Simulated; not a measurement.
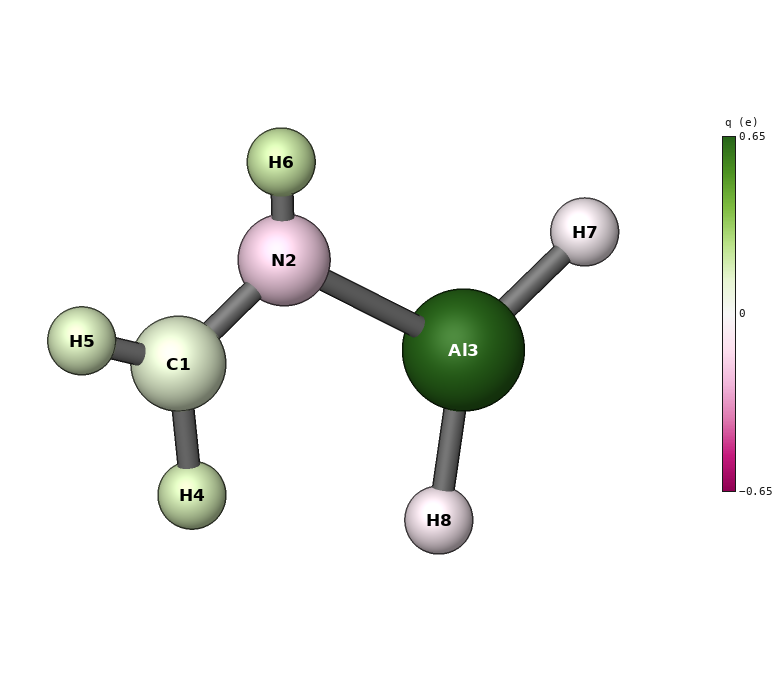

Atoms are coloured by their Mulliken charges. Charge +1, singlet. Geometry: atoms displaced at random (about 0.05 Å) from a stationary point of GFN2-xTB. Properties computed with RKS PBE0-D4/def2-TZVPP.

Which atom carries the highest charge (most positive or least negative)?

Al3 (0.64 e).

And the lowest?

N2 (−0.17 e).

Give the Mulliken charges atom by atom.

| atom | value (e) |
| --- | --- |
| C1 | 0.12 |
| N2 | −0.17 |
| Al3 | 0.64 |
| H4 | 0.18 |
| H5 | 0.16 |
| H6 | 0.20 |
| H7 | −0.05 |
| H8 | −0.07 |

Mulliken values depend strongly on the basis set and can even reverse the polarity of a bond.

The PBE0-D4/def2-TZVPP run behind this (8 atoms in its input) took 1.2 s of wall time on 4 threads (processor not recorded). The program was a development build.
